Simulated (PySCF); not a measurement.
**RaH₆O₃ (charge +2): single-point calculation**

System: RaH₆O₃, charge +2.
Method: RKS PBE, Ra CRENBL with ECP78, O def2-SVP, H def2-SVP; non-relativistic Hamiltonian with a scalar-relativistic core potential; density fitting (PySCF 2.14.0).

It belongs to a series of runs on one base structure; here: finer grid at the relaxed geometry.

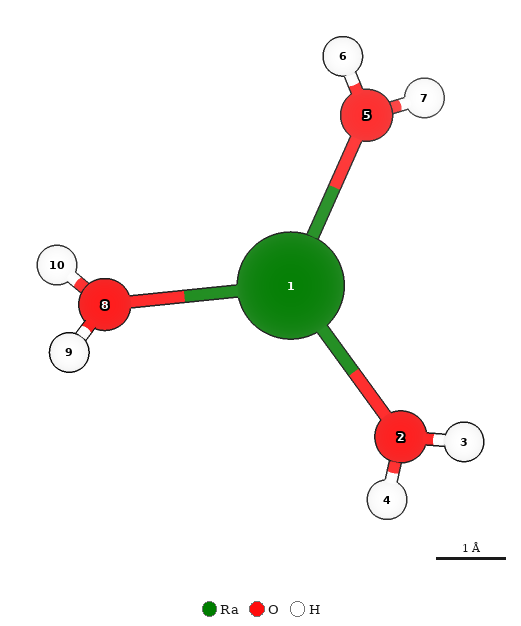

Fig. 1: The input geometry (ball-and-stick view, seen on its broad side; atoms are numbered from 1 in the order of the input). Sticks mark near contacts.

### Input
```python
mol = gto.M(atom='''
Ra     0.00000     0.00000     0.00000
O      2.74011    -0.00002    -0.00000
H      3.35407     0.67435     0.36381
H      3.35406    -0.67441    -0.36381
O     -1.37004     2.37302     0.00000
H     -2.26104     2.56753     0.36381
H     -1.09297     3.24190    -0.36381
O     -1.37008    -2.37300    -0.00000
H     -1.09303    -3.24188     0.36381
H     -2.26108    -2.56749    -0.36381''',
    basis={'Ra': 'CRENBL', 'O': 'def2-SVP', 'H': 'def2-SVP'},
    ecp={'Ra': 'CRENBL'},
    charge=2, spin=0)
mf = dft.RKS(mol, xc='PBE')
mf.grids.atom_grid = (75, 302)  # f atoms: at least (60, 302), unpruned
mf = mf.density_fit()  # Ra AutoAux, O def2-universal-JKFIT, H def2-universal-JKFIT
mf.conv_tol = 1e-09; mf.max_cycle = 55
mf.kernel(dm0)
```

The script is an equivalent of the set-up of the self-consistent field. The run itself was carried out by a driver, which started from the orbitals of the step before it where there was one and computed the further properties.

Run on 2 threads of Arm Neoverse N1, 60 GiB of memory available, shared host.

Run as:
```bash
OMP_NUM_THREADS=2 python <driver script>
```

### The program's output
```
init E= -252.529661692241
  HOMO = -0.585430201342758  LUMO = -0.357331638477245  gap/eV = 6.20688
cycle= 1 E= -252.529662177065  delta_E= -4.85e-07  |g|= 0.000301  |ddm|= 0.00167
  HOMO = -0.585478612415785  LUMO = -0.357333114504517  gap/eV = 6.20816
cycle= 2 E= -252.529662146242  delta_E= 3.08e-08  |g|= 0.000506  |ddm|= 0.000938
  HOMO = -0.585440457636625  LUMO = -0.357329688273193  gap/eV = 6.20721
cycle= 3 E= -252.529662192646  delta_E= -4.64e-08  |g|= 4.14e-05  |ddm|= 0.000607
  HOMO = -0.585443007622814  LUMO = -0.357329701735004  gap/eV = 6.20728
cycle= 4 E= -252.529662192951  delta_E= -3.06e-10  |g|= 3.31e-06  |ddm|= 4.06e-05
  HOMO = -0.585443564110131  LUMO = -0.357329939856037  gap/eV = 6.20729
Extra cycle  E= -252.529662192949  delta_E= 1.99e-12  |g|= 4.81e-06  |ddm|= 6.78e-06
converged SCF energy = -252.529662192949
```

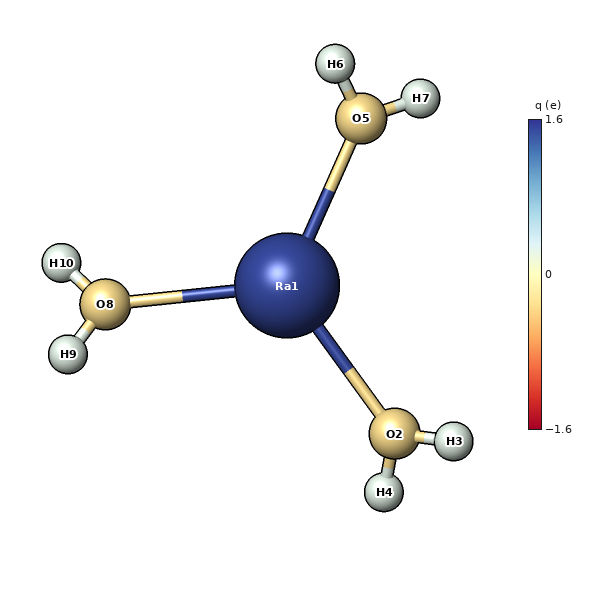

Fig. 2: Mulliken charges, as the colour of each atom (ball-and-stick view, seen on its broad side; atoms are numbered from 1 in the order of the input). By element: Ra +1.50, O −0.32 and H +0.24 e.

### Summary

```tsv
quantity	value
outcome	converged
total energy	−252.529662 hartree
HOMO	−15.93 eV
LUMO	−9.72 eV
largest force (length of the vector)	0.017 eV/Å
wall time	22 s (CPU time 44 s)
peak memory	2.3 GiB
```
